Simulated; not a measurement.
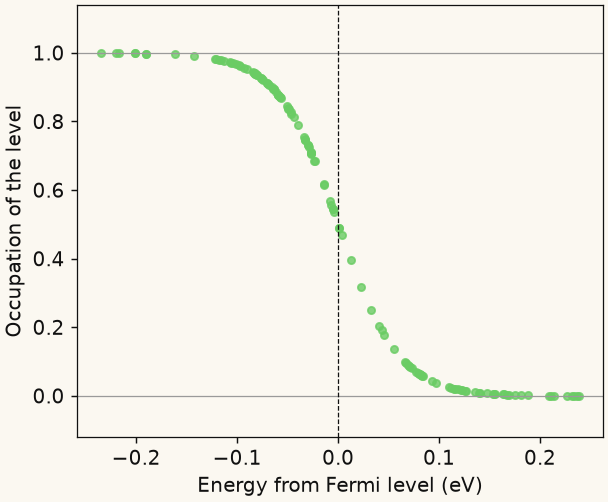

Occupations of the one-electron levels of the k mesh against their energy, from a run on OF₂, space group R-3m (No. 166), 3 atoms in the cell, PbI2-166 type type, with the program.

Q: Which smearing scheme was used (Fermi-Dirac, Gaussian, Methfessel-Paxton or cold), and about what width?

A: Fermi-Dirac smearing with a width of 0.03 eV. The occupations stay between 0 and 1 and have long exponential tails; the slope at the Fermi level is 1/(4 × width).

Cost: the r2SCAN+rVV10 single point behind this (3 atoms in its input) took 6.3 s on 2 threads of Arm Neoverse V2, with a peak memory of 0.47 GiB. The host was shared, so the time is rough. The program was a development build.
